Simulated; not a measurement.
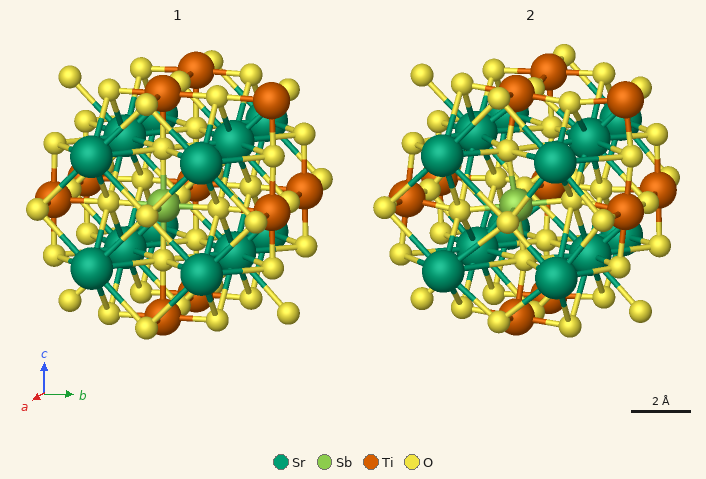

Two geometries of a defect cell of composition Sr8SbTi7O24 (cell charge −1), drawn at one scale. One is the start of a relaxation, the other its converged end. A ball-and-stick model of the atoms within 5.8 Å of the atom that moves most (axes of the cell of the calculation (origin shifted)), seen slightly off an axis.

The calculation used an electronic-structure code, DFT, PBEsol, PAW, plane waves. (plane-wave cutoff 420 eV; k-point mesh 1 × 1 × 1; mesh shifted by (0.25, 0.25, 0.25); collinear spin; atoms relaxed in a fixed cell; force threshold 0.03 eV/Å; at most 80 steps)

> Which geometry has the lower energy?

Structure 2 is the relaxed one. An O atom moves most: 0.37 Å roughly along [0 −1 1]. By element the largest moves are O 0.37 Å, Sr 0.15 Å, Ti 0.06 Å, Sb 0.03 Å. The cell stays as it was. Among the contacts that change: O–Sr 2.738 → 3.212 Å, O–Sr 2.723 → 3.191 Å, O–Sr 2.782 → 3.200 Å, O–Sr 2.773 → 2.528 Å. Among the angles between lasting bonds that change: Sb–O–Ti 178.8° → 159.5°, Sb–O–Ti 178.2° → 159.1°, Sb–O–Ti 179.4° → 160.4°. After 6 geometry steps the energy has fallen by 0.916 eV per cell of the calculation. Largest force component: 1.8 eV/Å at the start, 0.017 eV/Å at the end.

Limits of the set-up: the periodic images lie only 7.8 Å apart, so the values are limited by the cell's size; the cell is charged, on a uniform background, and energies carry no finite-size correction.

Timing: the PBEsol relaxation behind this (40 atoms in its input) took 71 s (wall time) on 7 threads of Arm Neoverse V2. The command was `dft run in.yaml --threads 7 --pin off --max-ram 13300MiB --runs-dir r --events-out ev --progress --plain`. The host was shared, and the program was a development build.
